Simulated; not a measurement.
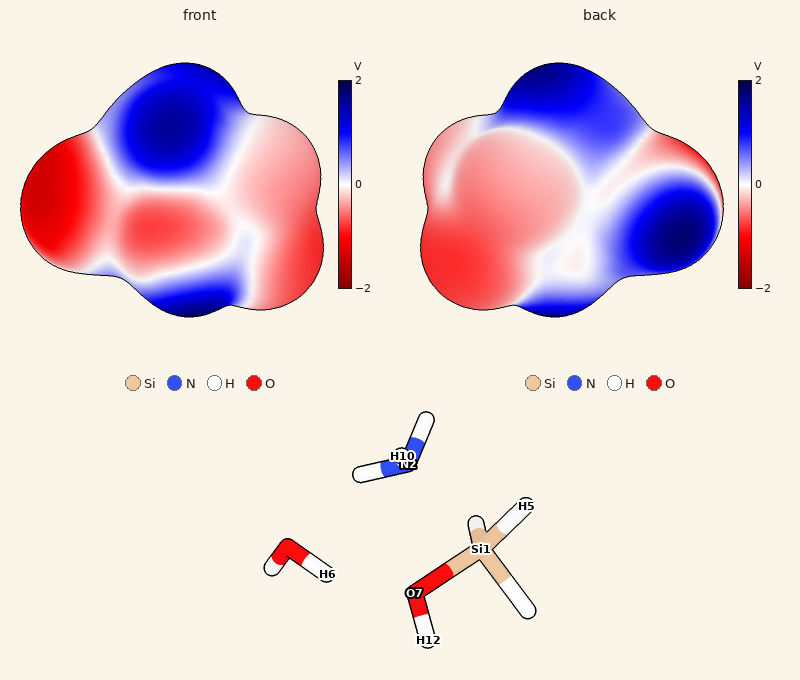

Figure. H4OSi···NH3···H2O. The electrostatic potential painted on the density surface at 0.001 e/bohr³, seen from the front and from behind; the colour scale runs from red (negative) to blue (positive). The bare structure is drawn below in the same view.

The product side of a reaction path; geometry: PBE0-D4/def2-TZVP.

Theory: RKS PBE0-D4/def2-TZVPP.

```xyz
13

Si    0.6372    1.0894    0.6545
N     0.4871   -1.1243    0.6096
H     0.7273    2.6044    0.5598
H    -0.4220    0.9440    1.6926
H     2.0144    0.7756    1.1316
H    -1.1014   -0.3579   -1.4107
O     0.2239    0.8412   -0.9712
H    -0.3958   -1.4301    0.1952
O    -1.6534   -1.1591   -1.3468
H     1.2365   -1.5239    0.0557
H     0.5627   -1.4892    1.5514
H     0.2433    1.6824   -1.4339
H    -2.5598   -0.8523   -1.2877
```

Describe the electrostatic potential map.

The most negative region (about −1.3 V) lies over O9, the most positive (about +1.8 V) over H12 and H13. O9 is a likely acceptor of a hydrogen bond.

Time and hardware: the PBE0-D4/def2-TZVPP run behind this (13 atoms in its input) took 3.8 s of wall time on 8 threads of Intel Xeon at 2.5 GHz. Launch command: `dft run in.yaml --threads 8 --pin off --events-out ev --progress --plain --max-ram 19148MiB`. The host was shared, so the time is rough. The program was a development build.
